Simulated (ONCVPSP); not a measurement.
**Pseudopotential generation for Cr**

- system: chromium (Cr, Z = 24), core [Ar], reference valence 3d5 4s0.75 4p0.25, valence charge 6.
- method: ONCV potential, Wu-Cohen, scalar-relativistic, made with ONCVPSP 4.0.1

**Key numbers**

- outcome: generated, with a spurious state above the valence levels
- cutoffs needed: 33 Ha and 37 Ha (the cutoffs at which the residual kinetic energy of the hardest occupied pseudo-wave falls to 1 and 0.1 mHa per electron)
- ghost test: no bound ghost flagged; GHOST(+) flagged for s at 40.6 eV, p at 10.8 eV
- configuration tests: 2 of 4 tests not solved
- rms error of d²Exc/dni dnj: 7.54 mHa without and 4.95 mHa with the model core
- largest excitation error among the tests solved: -6.6 meV (all-electron minus pseudo) for 3d5 4s0 4p0
- clearest signs, in the scattering phases, of states that the all-electron atom lacks: p near 0.4 Ha
- range over which the phases arctan(r R′/R) at the test radius agree within 0.05 rad (a looser test near the poles than one of phase shifts): s: up to about 4.9 Ha; p: between about -1.6 and 0.2 Ha; d: up to about 1.2 Ha; f: not judged, local potential alone
- hardware: 1 CPU thread, shared host
- wall time: 3.5 s

**Remarks**

The scattering phases show a p state near 0.4 Ha, 0.4 Ha above the channel's reference energy, that the all-electron atom lacks, which is too close to the valence region for the potential to be used. Warnings of the program, in the generation or the tests: psatom: WARNING lschvkbb convergence error n,l,iter= 2 1 4; psatom: WARNING lschvkbb convergence error n,l,iter= 3 2 3.

**Input**
```
# ATOM AND REFERENCE CONFIGURATION
# atsym  z   nc   nv     iexc    psfile
  Cr 24.00    5    3  -118130      upf
#
#   n    l    f
    1    0    2.00
    2    0    2.00
    2    1    6.00
    3    0    2.00
    3    1    6.00
    3    2    5.00
    4    0    0.75
    4    1    0.25
#
# PSEUDOPOTENTIAL AND OPTIMIZATION
# lmax
    2
#
#   l,   rc,      ep,       ncon, nbas, qcut
    0    2.95    0.00    4    7    2.50
    1    2.85    0.00    4    7    3.50
    2    1.70    0.00    3    7    9.50
#
# LOCAL POTENTIAL
# lloc, lpopt,  rc(5),   dvloc0
    4    3    1.20    0.00
#
# VANDERBILT-KLEINMAN-BYLANDER PROJECTORs
# l, nproj, debl
    0    3    0.90
    1    1    2.50
    2    1    1.50
#
# MODEL CORE CHARGE
# icmod, fcfact, rcfact
    3    4.00    1.20
#
# LOG DERIVATIVE ANALYSIS
# epsh1, epsh2, depsh
   -2.00    5.00    0.02
#
# OUTPUT GRID
# rlmax, drl
    6.00    0.01
#
# TEST CONFIGURATIONS
# ncnf
    4
# nvcnf
#   n    l    f
    3
    3    2    5.00
    4    0    1.00
    4    1    0.00
#
    3
    3    2    5.00
    4    0    0.00
    4    1    0.00
#
    3
    3    2    4.00
    4    0    0.00
    4    1    0.00
#
    3
    3    2    2.00
    4    0    0.00
    4    1    0.00
#
```

Launched with:
```bash
oncvpsp.x < Cr.dat > Cr.out
```

**The program's output (extracts)**
```
ONCVPSP  (Optimized Norm-Conservinng Vanderbilt PSeudopotential)
scalar-relativistic version 4.0.1

#   n    l    f        energy (Ha)
    1    0    2.00    -2.1606070E+02
    2    0    2.00    -2.4513827E+01
    2    1    6.00    -2.0617454E+01
    3    0    2.00    -2.7253787E+00
    3    1    6.00    -1.6806482E+00
    3    2    5.00    -1.2093005E-01
    4    0    0.75    -1.5692561E-01
    4    1    0.25    -4.1808037E-02

Reference configufation results
  iterations    46
  all-electron total energy (Ha)   -1.05011406D+03

Begin loop to  construct optimized pseudo wave functions
and semi-local pseudopoentials for all angular momenta

   Wellstate for l =  0  n =  6
     eigenvalue =   0.7431
     asymptotic potential =   1.2431
     half-point radius =  7.1952

   Wellstate for l =  0  n =  6
     eigenvalue =   1.6431
     asymptotic potential =   2.1431
     half-point radius =  4.8440

Calculating optimized projector #   1

 for l=   0

    Fraction of norm inside rc  0.428547
    Optimizing pswf for qcut=   2.49 a_B^-1,  ecut=   3.11 Ha
    Residual kinetic energy error=  4.83D-04 Ha

    Energy error per electron        Cutoff
         Ha          eV             Ha
         0.01000     0.27211        1.42
         0.00100     0.02721        2.71
         0.00010     0.00272        9.20
         0.00001     0.00027       13.49

Calculating optimized projector #   2

 for l=   0

    Fraction of norm inside rc  0.140762
    Optimizing pswf for qcut=   2.49 a_B^-1,  ecut=   3.11 Ha
    Residual kinetic energy error=  2.46D-03 Ha

    Energy error per electron        Cutoff
         Ha          eV             Ha
         0.01000     0.27211        2.46
         0.00100     0.02721        3.94
         0.00010     0.00272        9.91
         0.00001     0.00027       15.52

Calculating optimized projector #   3

 for l=   0

    Fraction of norm inside rc  0.222199
    Optimizing pswf for qcut=   2.49 a_B^-1,  ecut=   3.11 Ha
    Residual kinetic energy error=  7.70D-02 Ha

    Energy error per electron        Cutoff
         Ha          eV             Ha
         0.01000     0.27211        4.12
         0.00100     0.02721        7.53
         0.00010     0.00272       15.53
         0.00001     0.00027       22.33

Calculating optimized projector #   1

 for l=   1

    Fraction of norm inside rc  0.133451
    Optimizing pswf for qcut=   3.50 a_B^-1,  ecut=   6.11 Ha
    Residual kinetic energy error=  4.14D-07 Ha

    Energy error per electron        Cutoff
         Ha          eV             Ha
         0.01000     0.27211        0.48
         0.00100     0.02721        1.09
         0.00010     0.00272        3.53
         0.00001     0.00027        4.79

Calculating optimized projector #   1

 for l=   2

    Fraction of norm inside rc  0.694650
    Optimizing pswf for qcut=   9.51 a_B^-1,  ecut=  45.24 Ha
    Residual kinetic energy error=  2.51D-06 Ha

    Energy error per electron        Cutoff
         Ha          eV             Ha
         0.01000     0.27211       27.23
         0.00100     0.02721       33.08
         0.00010     0.00272       37.49
         0.00001     0.00027       42.01

Construct Vanderbilt / Kleinmman-Bylander projectors

B matrix Hermiticity error, ll=   0
   1   2   -2.2789E-05
   1   3   -5.1789E-05
   2   3   -3.0346E-05

  Orthonormal projector coefficients  6.4328E+00  1.0249E+00  1.8181E-01

Model core correction analysis
  based on d2Exc/dn_idn_j

d2excae - all-electron derivatives

   -2.159505D-02   -1.096141D-02   -5.178666D-03
   -1.095089D-02   -3.790033D-02   -2.890019D-02
   -5.173822D-03   -2.895211D-02   -3.559950D-02

d2excps - pseudofunction derivatives with no core correction

   -4.413207D-02   -1.211416D-02   -5.289166D-03
   -1.210343D-02   -3.707118D-02   -2.846629D-02
   -5.284085D-03   -2.852030D-02   -3.534181D-02

rms 2nd derivative error    7.540464E-03

rmatch, rhocmatch    1.5303    0.8916

Teter function model core charge with specified parameters

d2excps - pseudofunction derivatives with core correction

   -3.640040D-02   -1.173412D-02   -5.269775D-03
   -1.172301D-02   -3.766325D-02   -2.873581D-02
   -5.264720D-03   -2.878902D-02   -3.545750D-02

rms 2nd derivative error    4.950175E-03

Pseudoatom total energy   -9.658201

Diagnostic tests using Vanderbilt-Kleinman-Bylander pseudopotentials
  1 or more projectors used as specified by nproj input data

   l    rcore       rmatch      e in        delta e   norm test  slope test

   0   2.9549799   3.0446995  -0.1569256  -0.0000003   1.0000146   1.0000212
   0   2.9549799   3.0446995   0.7430744   0.0000006   1.0000829   1.0000829
   0   2.9549799   3.0446995   1.6430744   0.0000162   1.0000521   1.0000521

   1   2.8507993   2.9373558  -0.0418080   0.0000002   1.0000026   1.0000010

   2   1.7042775   1.7560230  -0.1209301  -0.0000078   0.9999965   0.9999743

 Testing for bound ghosts
   n   l    E NL Schr. Eq   E Basis Diag.   E Cutoff

   1   0       -0.156926       -0.155487     29.88

   2   1       -0.041808       -0.026476     18.71

   3   2       -0.120938       -0.115722     63.34

 Testing for highly-localized positive-energy ghosts
       l    <radius>/rc     E Basis Diag.   E Cutoff

       0        0.177983        1.491869     29.88  WARNING - GHOST(+)

       1        0.604999        0.398490     18.71  WARNING - GHOST(+)

Test configuration 0

   n   l     f        eae           eps        diff
   1   0  2.0000 -216.06070462
   2   0  2.0000  -24.51382728
   2   1  6.0000  -20.61745405
   3   0  2.0000   -2.72537866
   3   1  6.0000   -1.68064815
   3   2  5.0000   -0.12093005   -0.12093781   -7.76D-06
   4   0  0.7500   -0.15692561   -0.15692589   -2.82D-07
   4   1  0.2500   -0.04180804   -0.04180787    1.72D-07

    Total energies and differences
      AE_ref= -1.05011406D+03  AE_tst= -1.05011406D+03  dif=  0.00D+00
      PS_ref= -9.65820138D+00  PS_tst= -9.65820138D+00  dif= -1.10D-13
      PSP excitation error=  1.10D-13

Test configuration 1

   n   l     f        eae           eps        diff
   1   0  2.0000 -216.04697895
   2   0  2.0000  -24.50134300
   2   1  6.0000  -20.60487453
   3   0  2.0000   -2.71167767
   3   1  6.0000   -1.66677247
   3   2  5.0000   -0.10754997   -0.10755426   -4.29D-06
   4   0  1.0000   -0.14740077   -0.14732423    7.65D-05

    Total energies and differences
      AE_ref= -1.05011406D+03  AE_tst= -1.05014258D+03  dif= -2.85D-02
      PS_ref= -9.65820138D+00  PS_tst= -9.68672150D+00  dif= -2.85D-02
      PSP excitation error= -5.32D-06

Test configuration 2

   n   l     f        eae           eps        diff
   1   0  2.0000 -216.30353221
   2   0  2.0000  -24.74747702
   2   1  6.0000  -20.85193917
   3   0  2.0000   -2.96672724
   3   1  6.0000   -1.92345999
   3   2  5.0000   -0.36126904   -0.35962945    1.64D-03

    Total energies and differences
      AE_ref= -1.05011406D+03  AE_tst= -1.04989113D+03  dif=  2.23D-01
      PS_ref= -9.65820138D+00  PS_tst= -9.43503687D+00  dif=  2.23D-01
      PSP excitation error= -2.41D-04

Test configuration 3

psatom: WARNING lschvkbb convergence error n,l,iter=   2   1   4
ea(ii),et,emin,emax -4.587981E-02 -5.046779E-02 -5.046779E-02 -5.046779E-02
run_config: WARNING for fully non-local PS atom, stg. 1
 WARNING no output for configuration 4

Test configuration 4

psatom: WARNING lschvkbb convergence error n,l,iter=   3   2   3
ea(ii),et,emin,emax -1.209378E-01 -1.330316E-01 -1.330316E-01 -1.330316E-01
run_config: WARNING for fully non-local PS atom, stg. 1
 WARNING no output for configuration 5
```

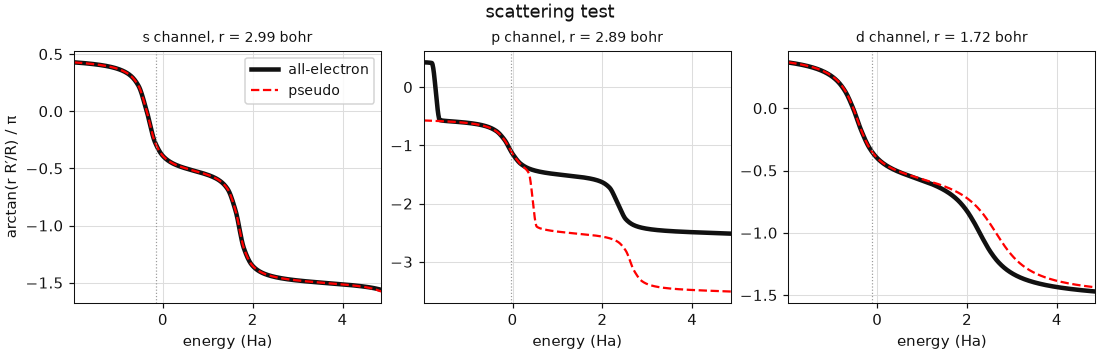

Fig. 1: Unwrapped phase arctan(r R′/R) in units of π against energy, all-electron (solid) and pseudo (dashed); the pseudo phase is matched to the all-electron one at the reference energy. Here R(r) is the radial function. A near-vertical step is a level narrower than the spacing of the points behind the curves. The dotted line marks the reference energy of the channel. Not drawn: f: not judged.

- Range over which the phases agree within 0.05 rad: s: up to about 4.9 Ha; p: between about -1.6 and 0.2 Ha; d: up to about 1.2 Ha.
- Ghost states: Going away from the reference energies, the phases part by more than π/2 in: p at about 0.4 Ha (above its reference energy, pseudo phase lower, at the flagged ghost); p at about -1.7 Ha (below its reference energy, pseudo phase lower, at the 3p core level, which only the all-electron atom has). Such a step is either a state that only one of the two atoms has or an ordinary level shifted in energy. The separate test gives: no bound ghost flagged; GHOST(+) flagged for s at 40.6 eV, p at 10.8 eV.

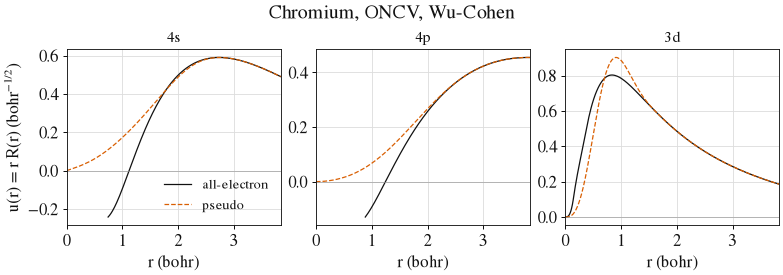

Fig. 2: Partial waves u(r) = r R(r), all-electron (solid) and pseudo (dashed). The innermost oscillations of some all-electron curves aren't drawn. Reference configuration 3d5 4s0.75 4p0.25.

- Matching radii: 4s at 2.95 bohr; 4p at 2.85 bohr; 3d at 1.70 bohr. The curves merge smoothly, so the plot gives these only roughly.
- Nodes of the pseudo-waves: 4s has no node; 4p has no node; 3d has no node.

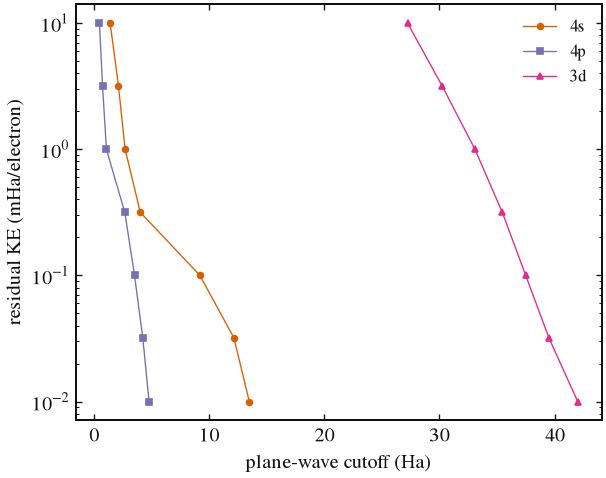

Fig. 3: Residual kinetic energy of the pseudo-waves (the first of each channel, and further valence shells) beyond the plane-wave cutoff, as the generator prints it.

- Cutoffs for the occupied states: 33 Ha for 1 mHa and 37 Ha for 0.1 mHa per electron. The first is set by 3d.
- Cutoffs for 1 mHa per electron: 3d: 33 Ha; 4s: 2.7 Ha; 4p: 1.1 Ha.
- Hardest wave at 1 mHa per electron: 3d, with rc = 1.70 bohr and qcut = 9.5 1/bohr. The optimisation minimises, but can't always remove, the kinetic energy above qcut²/2 = 45.1 Ha, and a larger rc would as a rule soften the wave at some cost in transferability.

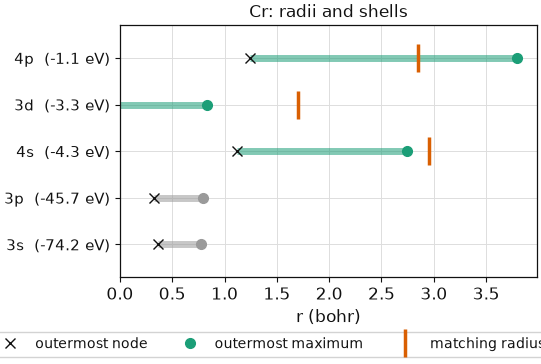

Fig. 4: Outer shells of the all-electron reference atom: each bar runs from the outermost node (or the nucleus) to the outermost maximum of u(r); the tick is the radius chosen for the pseudo-wave. Shells without a tick have no pseudo-wave of their own. Levels, nodes and maxima are from ld1.x, scalar-relativistic.

- Radii against the shells: 4s: 2.95 bohr, outside the maximum; 3d: 1.70 bohr, outside the maximum; 4p: 2.85 bohr, between node and maximum.
